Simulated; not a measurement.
**MoC2: which structure is lowest**

2 trial structures of MoC2 are relaxed, then compared.

Program: an electronic-structure code. Level of theory: DFT PBE, scalar-relativistic, plane waves, PAW. These are calculated values, not measurements.

## 1. Starting point

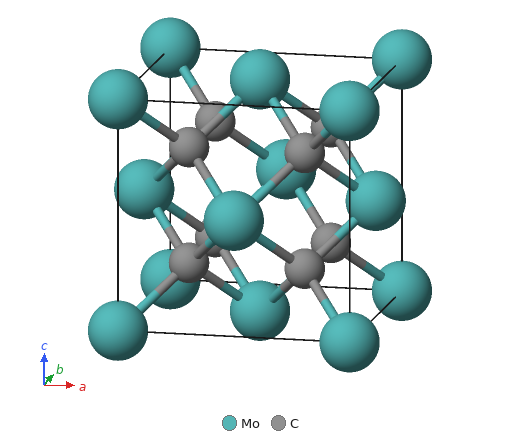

Start, viewed slightly off an axis; molybdenum teal, carbon grey. Atoms on the faces are drawn again on the opposite ones. The cell drawn here is the conventional one.

Structure file:

```xyz
3
Lattice="0.0000 2.4451 2.4451 2.4451 0.0000 2.4451 2.4451 2.4451 0.0000" Properties=species:S:1:pos:R:3 pbc="T T T"
Mo    0.0000    0.0000    0.0000
C     1.2226    1.2226    1.2226
C     3.6677    3.6677    3.6677
```

This is candidate A: fluorite type (Fm-3m, No. 225).

## 2. A first look at the start (candidate A)

File input.yaml:

```yaml
crystal:
  lattice:
    - [0.0, 2.445109461, 2.445109461]
    - [2.445109461, 0.0, 2.445109461]
    - [2.445109461, 2.445109461, 0.0]
  atoms:
    - { symbol: Mo, position: [0.0, 0.0, 0.0] }
    - { symbol: C, position: [0.25, 0.25, 0.25] }
    - { symbol: C, position: [0.75, 0.75, 0.75] }
basis:
  ecutwfc: 420
kpoints:
  mp_grid: { grid: [6, 6, 6] }
hamiltonian:
  xc: pbe
scf:
  occupations: { method: gaussian, width: 0.1 }
  lower_state_search: "off"
output:
  forces: true
  stress: true
  eigenvalues: true
```

Standard output, cut to the lines that bear on the results:

```text
[...]
SCF converged after 7 iterations
Free energy (F): -5452.552372 eV
[...]
E sigma→0 (E₀):  -5452.547361 eV
Entropy (-TS):   -0.010023 eV (-3.341 meV/atom)
Fermi energy:    16.230088 eV
[...]
--- Forces (eV/Å), atoms counted from 1 ---
  atom   1  Mo    -0.00000000    -0.00000000    -0.00000000
  atom   2  C     -0.00000000    -0.00000000    -0.00000000
  atom   3  C     -0.00000000     0.00000000    -0.00000000
[...]
--- Stress (GPa, compression-positive) ---
       23.972255       0.000000      -0.000000
        0.000000      23.972255       0.000000
        0.000000      -0.000000      23.972255
  P = ⅓ Tr σ = 23.9723 GPa (239.723 kbar)
--- Band table (eV; the first three rows and the last of 16) ---
  k-point 0: bands = ["-45.2734", "-19.3467", "-19.3467", "-19.3467", "1.5283", "9.3409", "9.3409", "9.3409", "10.2005", "15.4624", "15.4624", "18.0633", "18.0633", "18.0633", "24.8246"]
[...]
```

It took 1 s on 1 thread of an x86-64 CPU, shared host; peak memory 0.39 GiB.

The probe gives pressure 24.0 GPa, largest force 0.00 eV/Å, gap on this mesh none (metal). With stress or forces this large, a rough relaxation on a coarse mesh goes ahead of the careful one.

## 3. Coarse relaxation (candidate A)

input.yaml: that of step 2 with these lines changed.

```diff
@@ -22 +22,6 @@
   eigenvalues: true
+relax:
+  adjacent_minimum: "off"
+  f_tol: 0.04
+  max_steps: 70
+  cell: { stress_tol: 0.4 }
```

Standard output:

```text
Warning: RAYON_NUM_THREADS=1 ignored (pool sized by the plan → 1); use --threads N
Engine: dft, x86_64-unknown-linux-gnu
Pseudopotentials: kind: paw
Pseudopotential: Mo, paw, valence charge 14, recommended cutoff 420 eV (normal), Mo.paw
Pseudopotential: C, paw, valence charge 4, recommended cutoff 420 eV (normal), C.paw
Functional definition: PBE
  parameter kappa = 0.804
  parameter beta = 0.06672455060314922
  exchange = pbe_x(kappa = kappa, mu = beta*pi^2/3)
  correlation = pbe_c(beta = beta)
Crystal: 3 atoms, lattice volume = 29.236 Å³
Basis set: ecut = 420 eV, 537 PW (Γ), exchange–correlation on 48×48×48 points (8 copies of the dense FFT grid, shifted against one another)
Bands: 15, of which v1, the nominal top of the filled ones, is band 11 counted from 1 (10 counted from 0)
Symmetry: 48 space group operations
Space group: Fm-3m (ITA 225), of the structure as read, at distance tolerance 3.1e-5 Å
k-points: 16 of 216
Non-local potential: Mo, projectors of the file, l = 0: 3, l = 1: 2, l = 2: 2, l = 3: 1
Non-local potential: C, projectors of the file, l = 0: 2, l = 1: 2, l = 2: 1
PAW form: soft (Blöchl's): semilocal exchange-correlation on the pseudo side does not see the compensation charge
PAW one-centre angular grid: Mo, 590 points (default); XC on 64 Gauss nodes
PAW one-centre angular grid: C, 110 points (default); XC on 64 Gauss nodes
Initial density: superposition of atomic densities (neutral atoms: chi_scale 0, normalization atom), corrected by the library's trained network
Initial wavefunctions: pseudopotential atomic-orbital guess
Functional: x = pbe(κ = 0.804, μ = 0.2195149727645171), c = pbe(β = 0.06672455060314922)
SCF iter   1: F=—  HF=-5452.555510 eV  |F-HF|=—  |Δ(HF+E_count)|=         —  Δρ=9.61e-3  dr2=3.53e-2  ethr=1.77e-3  ⟨swp⟩=5.6  Hψ=1316  notcnv=0
preconditioner: auto → Kerker (q_TF=auto, 2.602 Å⁻¹)  [metal: Δε(μ)=0.065 eV  Ē_g=8.266 eV  σ=0.100 eV  W_gap=0.34  n_scr=14 (ndim 8)  ℏωp=25.7 eV  f_vac=0.001  D(μ)=2.16/eV (n_scr^D=26)]
SCF iter   2: F=—  HF=-5452.553164 eV  |F-HF|=—  |Δ(HF+E_count)|=   2.35e-3  Δρ=5.40e-3  dr2=1.18e-2  ethr=1.60e-4  ⟨swp⟩=1.0  Hψ=368  notcnv=0
SCF iter   3: F=—  HF=-5452.552296 eV  |F-HF|=—  |Δ(HF+E_count)|=   8.68e-4  Δρ=8.94e-4  dr2=2.94e-4  ethr=5.38e-5  ⟨swp⟩=2.1  Hψ=277  notcnv=0
SCF iter   4: F=—  HF=-5452.552357 eV  |F-HF|=—  |Δ(HF+E_count)|=   6.08e-5  Δρ=3.63e-4  dr2=5.25e-5  ethr=1.34e-6  ⟨swp⟩=2.1  Hψ=329  notcnv=0
SCF iter   5: F=—  HF=-5452.552372 eV  |F-HF|=—  |Δ(HF+E_count)|=   1.49e-5  Δρ=1.19e-4  dr2=5.51e-6  ethr=2.38e-7  ⟨swp⟩=2.0  Hψ=336  notcnv=0
SCF iter   6: F=—  HF=-5452.552372 eV  |F-HF|=—  |Δ(HF+E_count)|=   6.19e-7  Δρ=1.93e-5  dr2=1.39e-7  ethr=2.50e-8  ⟨swp⟩=2.2  Hψ=321  notcnv=0
SCF iter   7: F=-5452.552372 eV  HF=-5452.552372 eV  |F-HF|=1.00e-9  |Δ(HF+E_count)|=   5.21e-8  Δρ=1.30e-6  dr2=2.55e-10  ethr=4.55e-10  ⟨swp⟩=4.4  Hψ=833  notcnv=0
SCF 1 converged in 7 iterations: F = -5452.552372 eV  dr2 = 2.55e-10
relax step   1: F+E_penalty+E_count = -5452.55237250 eV  Δ(F+E_penalty+E_count) = +0.000e0 eV  max|allowed force component| = 6.168e-18 eV/Å  Δτ_max = 0.0000 Å  P = +23.972 GPa  Ω = 29.236 Å³  (7 SCF iters, dr2 threshold 1.00e-7 eV, accepted)
Crystal: 3 atoms, lattice volume = 31.512 Å³
Basis set: ecut = 420 eV, 609 PW (Γ), exchange–correlation on 48×48×48 points (8 copies of the dense FFT grid, shifted against one another)
Initial density: handed on by an earlier stage of this run
Initial wavefunctions: those handed on with the density
iter 1 solved again at ethr=1.10e-3 eV; its pass at ethr=3.10e-3 eV (dr2=2.43e-1 eV) is discarded
SCF iter   1: F=—  HF=-5452.751935 eV  |F-HF|=—  |Δ(HF+E_count)|=         —  Δρ=2.40e-2  dr2=2.44e-1  ethr=1.10e-3  ⟨swp⟩=1.0  Hψ=1676  notcnv=0
preconditioner: auto → Kerker (q_TF=auto, 2.570 Å⁻¹)  [metal: Δε(μ)=0.080 eV  Ē_g=7.707 eV  σ=0.100 eV  W_gap=0.41  n_scr=14 (ndim 8)  ℏωp=24.8 eV  f_vac=0.006  D(μ)=1.99/eV (n_scr^D=14)]
SCF iter   2: F=—  HF=-5452.725971 eV  |F-HF|=—  |Δ(HF+E_count)|=   2.60e-2  Δρ=1.16e-2  dr2=5.70e-2  ethr=1.10e-3  ⟨swp⟩=1.0  Hψ=240  notcnv=0
preconditioner: auto → none  [insulator: Δε(μ)=0.105 eV  Ē_g=7.721 eV  σ=0.100 eV  W_gap=0.51  n_scr=14 (ndim 8)  ℏωp=24.8 eV  f_vac=0.006  D(μ)=2.06/eV (n_scr^D=14)  ε∞_Penn≈11.3]
SCF iter   3: F=—  HF=-5452.717537 eV  |F-HF|=—  |Δ(HF+E_count)|=   8.43e-3  Δρ=1.23e-3  dr2=5.03e-4  ethr=2.59e-4  ⟨swp⟩=1.6  Hψ=278  notcnv=0
SCF iter   4: F=—  HF=-5452.717527 eV  |F-HF|=—  |Δ(HF+E_count)|=   1.00e-5  Δρ=2.45e-4  dr2=1.42e-5  ethr=2.29e-6  ⟨swp⟩=2.4  Hψ=346  notcnv=0
SCF iter   5: F=—  HF=-5452.717523 eV  |F-HF|=—  |Δ(HF+E_count)|=   3.88e-6  Δρ=6.88e-5  dr2=2.06e-6  ethr=6.47e-8  ⟨swp⟩=2.6  Hψ=402  notcnv=0
SCF iter   6: F=-5452.717523 eV  HF=-5452.717523 eV  |F-HF|=6.04e-10  |Δ(HF+E_count)|=   2.27e-7  Δρ=3.83e-6  dr2=3.28e-9  ethr=1.36e-9  ⟨swp⟩=5.1  Hψ=1052  notcnv=0
SCF 2 converged in 6 iterations: F = -5452.717523 eV  dr2 = 3.28e-9
relax step   2: F+E_penalty+E_count = -5452.71752298 eV  Δ(F+E_penalty+E_count) = -1.652e-1 eV  max|allowed force component| = 3.701e-17 eV/Å  Δτ_max = 0.0000 Å  P = +1.391 GPa  Ω = 31.512 Å³  energy of the carried Pulay correction = -5.226e-3 eV  (6 SCF iters, dr2 threshold 3.00e-7 eV, accepted)
Crystal: 3 atoms, lattice volume = 31.664 Å³
iter 1 solved again at ethr=4.74e-6 eV; its pass at ethr=3.10e-3 eV (dr2=1.04e-3 eV) is discarded
SCF iter   1: F=—  HF=-5452.718057 eV  |F-HF|=—  |Δ(HF+E_count)|=         —  Δρ=1.51e-3  dr2=9.71e-4  ethr=4.74e-6  ⟨swp⟩=1.0  Hψ=1324  notcnv=0
preconditioner: auto → Kerker (q_TF=auto, 2.568 Å⁻¹)  [metal: Δε(μ)=0.085 eV  Ē_g=7.696 eV  σ=0.100 eV  W_gap=0.44  n_scr=14 (ndim 8)  ℏωp=24.7 eV  f_vac=0.001  D(μ)=2.18/eV (n_scr^D=14)]
SCF iter   2: F=—  HF=-5452.717956 eV  |F-HF|=—  |Δ(HF+E_count)|=   1.01e-4  Δρ=7.42e-4  dr2=2.38e-4  ethr=4.41e-6  ⟨swp⟩=1.0  Hψ=240  notcnv=0
SCF iter   3: F=—  HF=-5452.717919 eV  |F-HF|=—  |Δ(HF+E_count)|=   3.69e-5  Δρ=8.55e-5  dr2=1.66e-6  ethr=1.08e-6  ⟨swp⟩=1.4  Hψ=254  notcnv=0
iter 4 did not close the SCF: its close was put off for the readings that it lacked (scf_convergence_deferred on its scf_iter line)
SCF iter   4: F=-5452.717920 eV  HF=-5452.717919 eV  |F-HF|=7.80e-8  |Δ(HF+E_count)|=   3.41e-7  Δρ=1.74e-5  dr2=9.72e-8  ethr=7.54e-9  ⟨swp⟩=2.2  Hψ=356  notcnv=0
iter 5 did not close the SCF: its close was put off for the readings that it lacked (scf_convergence_deferred on its scf_iter line)
SCF iter   5: F=-5452.717920 eV  HF=-5452.717920 eV  |F-HF|=7.01e-10  |Δ(HF+E_count)|=   8.13e-8  Δρ=7.83e-6  dr2=3.25e-8  ethr=4.42e-10  ⟨swp⟩=2.6  Hψ=401  notcnv=0
SCF iter   6: F=-5452.717920 eV  HF=-5452.717920 eV  |F-HF|=1.37e-10  |Δ(HF+E_count)|=   1.55e-8  Δρ=2.07e-6  dr2=1.87e-9  ethr=1.48e-10  ⟨swp⟩=2.0  Hψ=765  notcnv=0
SCF 3 converged in 6 iterations: F = -5452.717920 eV  dr2 = 1.87e-9
relax step   3: F+E_penalty+E_count = -5452.71791956 eV  Δ(F+E_penalty+E_count) = -3.966e-4 eV  max|allowed force component| = 3.701e-17 eV/Å  Δτ_max = 0.0000 Å  P = +0.158 GPa  Ω = 31.664 Å³  energy of the carried Pulay correction = -5.560e-3 eV  (6 SCF iters, dr2 threshold 3.00e-7 eV, accepted)
Initial wavefunctions: pseudopotential atomic-orbital guess (no wavefunctions were taken with the density)
iter 1 solved again at ethr=6.32e-8 eV; its pass at ethr=3.10e-3 eV (dr2=1.39e-5 eV) is discarded
SCF iter   1: F=—  HF=-5452.725030 eV  |F-HF|=—  |Δ(HF+E_count)|=         —  Δρ=4.58e-4  dr2=1.99e-5  ethr=6.32e-8  ⟨swp⟩=3.4  Hψ=1955  notcnv=0
preconditioner: auto → Kerker (q_TF=auto, 2.568 Å⁻¹)  [metal: Δε(μ)=0.075 eV  Ē_g=7.698 eV  σ=0.100 eV  W_gap=0.38  n_scr=14 (ndim 8)  ℏωp=24.7 eV  f_vac=0.001  D(μ)=2.19/eV (n_scr^D=14)]
SCF iter   2: F=—  HF=-5452.725049 eV  |F-HF|=—  |Δ(HF+E_count)|=   1.95e-5  Δρ=2.39e-4  dr2=3.95e-6  ethr=6.32e-8  ⟨swp⟩=1.9  Hψ=340  notcnv=0
SCF iter   3: F=—  HF=-5452.725059 eV  |F-HF|=—  |Δ(HF+E_count)|=   9.76e-6  Δρ=2.52e-5  dr2=6.07e-8  ethr=1.79e-8  ⟨swp⟩=2.0  Hψ=345  notcnv=0
SCF iter   4: F=—  HF=-5452.725059 eV  |F-HF|=—  |Δ(HF+E_count)|=   1.89e-7  Δρ=1.51e-6  dr2=4.87e-10  ethr=2.76e-10  ⟨swp⟩=2.2  Hψ=372  notcnv=0
iter 5 did not close the SCF: its close was put off for the readings that it lacked (scf_convergence_deferred on its scf_iter line)
SCF iter   5: F=-5452.725059 eV  HF=-5452.725059 eV  |F-HF|=3.64e-12  |Δ(HF+E_count)|=  4.82e-11  Δρ=3.84e-7  dr2=6.93e-11  ethr=2.21e-12  ⟨swp⟩=2.4  Hψ=393  notcnv=0
SCF iter   6: F=-5452.725059 eV  HF=-5452.725059 eV  |F-HF|=5.46e-12  |Δ(HF+E_count)|=  8.19e-12  Δρ=1.18e-7  dr2=6.13e-12  ethr=1.00e-12  ⟨swp⟩=2.0  Hψ=673  notcnv=0
SCF 4 converged in 6 iterations: F = -5452.725059 eV  dr2 = 6.13e-12
relax step   4: F+E_penalty+E_count = -5452.72505871 eV  Δ(F+E_penalty+E_count) = -7.139e-3 eV  max|allowed force component| = 5.551e-17 eV/Å  Δτ_max = 0.0000 Å  P = +0.370 GPa  Ω = 31.664 Å³  stress off target by 3.70e-1 GPa  SCF on the basis re-selected at this cell (its energy is not comparable with the rows above)  (6 SCF iters)
basis re-selected at this cell: Δ(F+E_penalty+E_count) = -7.139e-3 eV, ΔP = +0.212 GPa vs the last step (what re-selecting the basis moved, of the pressure what is left beyond the Pulay correction that the steps carried, after the strain that the cell walked since its last selection, with what the two solves' SCF thresholds leave and, on support functions, any second-order correction that the steps lacked; it is no measure of the basis error at this ecutwfc). This SCF's stress stands 3.70e-1 GPa from its target on what of the cell is left free (relax.cell.stress_tol is 4.00e-1 GPa) and its largest allowed force component is 5.55e-17 eV/Å (relax.f_tol is 4.00e-2 eV/Å): within both
SCF converged after 6 iterations
Free energy (F): -5452.725059 eV
Harris-Foulkes:  -5452.725059 eV  (|F-HF|=5.46e-12)
Internal energy: -5452.714131 eV  (E = F + TS)
E sigma→0 (E₀):  -5452.719595 eV
Entropy (-TS):   -0.010928 eV (-3.643 meV/atom)
Fermi energy:    14.619792 eV
--- Per-component energies (eV) ---
  E_band       = -91.773135
  E_kinetic    = 609.170815
  E_local      = -1157.518905  (includes V_loc(G=0)·N_el)
  E_nonlocal   = 197.118394
  E_hartree    = 379.369135
  E_xc         = -277.353577
  E_vxc        = -345.163793  (∫ρ·V_xc dr)
  E_paw        = -3397.299428  (= ΣΔE_a)
  E_vpaw       = -154.118011  (= ΣTr[D̂ρ^β])
  E_aug_tail   = 0.000043  (compensation charges beyond the density's cutoff)
  E_ewald      = -1806.200607
  E_smearing   = -0.010928  (= −TS)
  E_closure    = 0.000000  (closes the sum)
  Σ components = -5452.725059   (vs F -5452.725059, Δ=0.00e0)
--- Forces (eV/Å), atoms counted from 1 ---
  atom   1  Mo     0.00000000    -0.00000000     0.00000000
  atom   2  C      0.00000000     0.00000000    -0.00000000
  atom   3  C     -0.00000000    -0.00000000     0.00000000
  max |Σ_I F_I| component: 5.55e-17 eV/Å
--- Stress (GPa, compression-positive) ---
        0.369949      -0.000000      -0.000000
        0.000000       0.369949      -0.000000
       -0.000000      -0.000000       0.369949
  P = ⅓ Tr σ = 0.3699 GPa (3.699 kbar)
--- Band table (eV; the first three rows and the last of 16) ---
  k-point 0: bands = ["-46.9047", "-20.9494", "-20.9494", "-20.9494", "0.5562", "8.3603", "8.3603", "8.3603", "8.4927", "13.9929", "13.9929", "16.4582", "16.4582", "16.4582", "22.4420"]
  k-point 1: bands = ["-46.9010", "-21.0014", "-20.9573", "-20.9573", "1.0204", "6.3247", "8.6546", "8.6546", "10.9983", "13.3475", "13.3475", "15.7962", "16.9652", "16.9652", "20.3419"]
  k-point 2: bands = ["-46.8935", "-21.1039", "-20.9729", "-20.9729", "2.1145", "4.9938", "9.2078", "9.2078", "13.0780", "13.0780", "13.1268", "14.0889", "16.2146", "16.2146", "18.9343"]
  k-point 15: bands = ["-46.8848", "-21.1192", "-21.0573", "-21.0269", "4.1601", "4.2720", "7.9189", "9.8519", "11.7352", "12.4678", "12.7690", "15.2813", "16.4630", "17.6068", "19.7257"]
--- Relaxed structure (3 steps of the walk, 3 accepted, 1 SCFs on fresh bases) ---
  F+E_penalty+E_count = -5452.72505871 eV   max|allowed force component| = 5.551e-17 eV/Å   (the final SCF, on the basis selected at the relaxed cell)
  cell:  # Å, volume = 31.6641 Å³
    - [1.2738430082238975e-33, 2.510995459120112, 2.510995459120112]
    - [2.510995459120112, -7.0698286956426305e-34, 2.510995459120112]
    - [2.510995459120112, 2.510995459120112, -2.1846407591039838e-33]
  atoms:
    - { symbol: Mo, position: [1.3125034139198641e-33, -9.214052930810631e-34, -1.1790377614937558e-33] }
    - { symbol: C, position: [0.25, 0.25, 0.25] }
    - { symbol: C, position: [0.7500000000000001, 0.7500000000000001, 0.7500000000000001] }
```

Wall time 3.7 s (1 thread of an x86-64 CPU, shared host); peak memory 0.43 GiB.

The steps of the relaxation:

| step | E - E(step 1) (eV/cell) | largest force component (eV/Å) | pressure (GPa) | volume (Å³) |
| --- | --- | --- | --- | --- |
| 1 | 0.0000 | 0.0000 | 23.97 | 29.24 |
| 2 | -0.1652 | 0.0000 | 1.39 | 31.51 |
| 3 | -0.1655 | 0.0000 | 0.16 | 31.66 |
| 4 | -0.1727 | 0.0000 | 0.37 | 31.66 |

Step 1 is the start. Step 4 repeats the geometry before it on a plane-wave basis chosen anew for that cell, so its energy need not be comparable with the rows above.

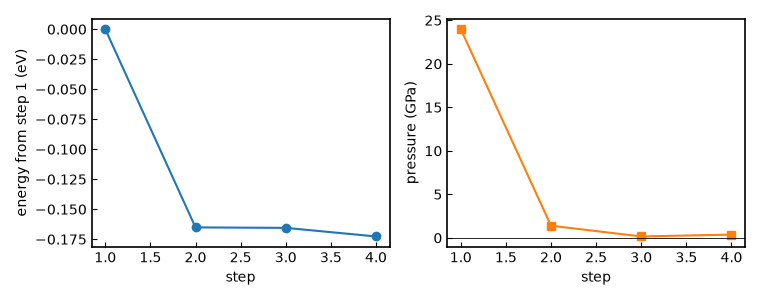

Energy and pressure along the relaxation.

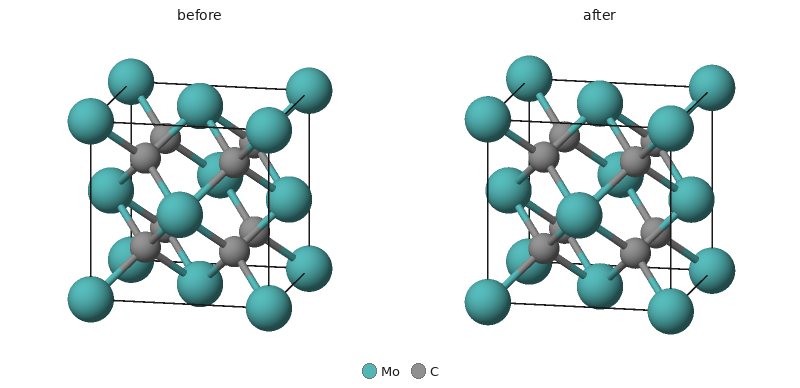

Before and after, at one scale.

Lengths and angles in the start's conventional setting:

|  | before | after | change |
| --- | --- | --- | --- |
| a (Å) | 4.890 | 5.022 | +2.7 % |
| b (Å) | 4.890 | 5.022 | +2.7 % |
| c (Å) | 4.890 | 5.022 | +2.7 % |
| volume (Å³/atom) | 9.75 | 10.55 | +8.3 % |
| shortest distance (Å) | 2.118 | 2.175 | +2.7 % |
| space group (0.01 Å) | Fm-3m | Fm-3m | same |

The run keeps the 48 symmetry operations of the start, so it could not have lowered the symmetry.

## 4. The relaxation (candidate A)

File input.yaml:

```yaml
crystal:
  lattice:
    - [0.0, 2.5109954591, 2.5109954591]
    - [2.5109954591, 0.0, 2.5109954591]
    - [2.5109954591, 2.5109954591, 0.0]
  atoms:
    - { symbol: Mo, position: [0.0, 0.0, 0.0] }
    - { symbol: C, position: [0.25, 0.25, 0.25] }
    - { symbol: C, position: [0.75, 0.75, 0.75] }
basis:
  ecutwfc: 420
kpoints:
  mp_grid: { grid: [14, 14, 14] }
hamiltonian:
  xc: pbe
scf:
  occupations: { method: gaussian, width: 0.1 }
output:
  forces: true
  stress: true
  eigenvalues: true
relax:
  adjacent_minimum: "off"
  f_tol: 0.01
  max_steps: 80
  cell: { stress_tol: 0.05 }
```

Standard output, cut to the lines that bear on the results:

```text
Warning: RAYON_NUM_THREADS=1 ignored (pool sized by the plan → 1); use --threads N
[...]
[... 4 set-up lines as earlier in the session ...]
[...]
Crystal: 3 atoms, lattice volume = 31.664 Å³
Basis set: ecut = 420 eV, 609 PW (Γ), exchange–correlation on 48×48×48 points (8 copies of the dense FFT grid, shifted against one another)
Bands: 15, of which v1, the nominal top of the filled ones, is band 11 counted from 1 (10 counted from 0)
[... 1 set-up line as earlier in the session ...]
Space group: Fm-3m (ITA 225), of the structure as read, at distance tolerance 3.2e-5 Å
k-points: 104 of 2744
[...]
SCF iter   1: F=—  HF=-5452.754722 eV  |F-HF|=—  |Δ(HF+E_count)|=         —  Δρ=1.04e-2  dr2=4.63e-2  ethr=1.77e-3  ⟨swp⟩=5.6  Hψ=8481  notcnv=0
[...]
       -0.000000      -0.015987       0.000000
       -0.000000       0.000000      -0.015987
  P = ⅓ Tr σ = -0.0160 GPa (-0.160 kbar)
--- Band table (eV; the first three rows and the last of 104) ---
  k-point 0: bands = ["-47.0111", "-21.0496", "-21.0496", "-21.0496", "0.5466", "8.3335", "8.3335", "8.3335", "8.4769", "13.9194", "13.9194", "16.4416", "16.4416", "16.4416", "22.3613"]
[...]
--- Relaxed structure (2 steps of the walk, 2 accepted, 1 SCFs on fresh bases) ---
  F+E_penalty+E_count = -5452.75065563 eV   max|allowed force component| = 1.797e-17 eV/Å   (the final SCF, on the basis selected at the relaxed cell)
  cell:  # Å, volume = 31.7328 Å³
    - [6.369215041119491e-36, 2.51280794582704, 2.51280794582704]
    - [2.51280794582704, 3.184607520559744e-35, 2.51280794582704]
    - [2.51280794582704, 2.51280794582704, -6.369215041119485e-36]
  atoms:
    - { symbol: Mo, position: [-8.289177331296421e-36, 7.090742054482481e-36, 8.156017856094872e-36] }
    - { symbol: C, position: [0.25, 0.25, 0.25] }
    - { symbol: C, position: [0.7500000000000001, 0.7500000000000001, 0.7500000000000001] }
```

Wall time 11 s (1 thread of an x86-64 CPU, shared host); peak memory 0.49 GiB.

Relaxation path:

```
step  E - E(step 1) (eV/cell)  largest force component (eV/Å)  pressure (GPa)  volume (Å³)
   1                   0.0000                          0.0000            0.53        31.66
   2                   0.0000                          0.0000           -0.02        31.73
   3                  -0.0001                          0.0000           -0.02        31.73
```

Step 1 is the start. Step 3 repeats the geometry before it on a plane-wave basis chosen anew for that cell, so its energy need not be comparable with the rows above.

Lengths and angles in the start's conventional setting:

|  | before | after | change |
| --- | --- | --- | --- |
| a (Å) | 5.022 | 5.026 | +0.1 % |
| b (Å) | 5.022 | 5.026 | +0.1 % |
| c (Å) | 5.022 | 5.026 | +0.1 % |
| volume (Å³/atom) | 10.55 | 10.58 | +0.2 % |
| shortest distance (Å) | 2.175 | 2.176 | +0.1 % |
| space group (0.01 Å) | Fm-3m | Fm-3m | same |

The run keeps the 48 symmetry operations of the start, so it could not have lowered the symmetry.

## 5. Candidate B: TbCd2 type (P6/mmm, No. 191)

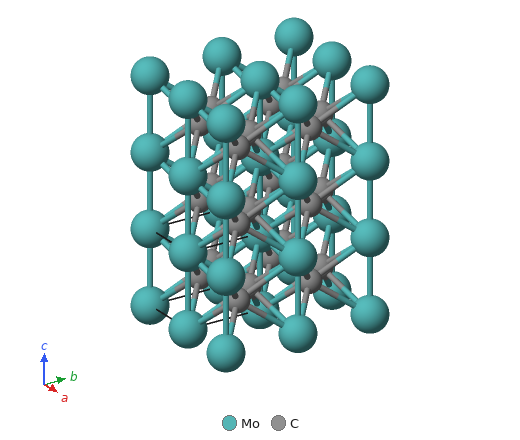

The start of candidate B, seen slightly off an axis (molybdenum teal, carbon grey); 2×2×3 cells, with atoms on the faces drawn twice.

```cif
data_structure
_symmetry_space_group_name_H-M 'P6/mmm'
_symmetry_Int_Tables_number 191
_cell_length_a 3.5670
_cell_length_b 3.5670
_cell_length_c 2.5089
_cell_angle_alpha 90.000
_cell_angle_beta 90.000
_cell_angle_gamma 120.000
_cell_volume 27.65
loop_
_atom_site_label
_atom_site_type_symbol
_atom_site_symmetry_multiplicity
_atom_site_Wyckoff_symbol
_atom_site_fract_x
_atom_site_fract_y
_atom_site_fract_z
_atom_site_occupancy
Mo1 Mo 1 a 0.00000 0.00000 0.00000 1
C1 C 2 d 0.33333 0.66667 0.50000 1
```

[end of part 1 of 2]
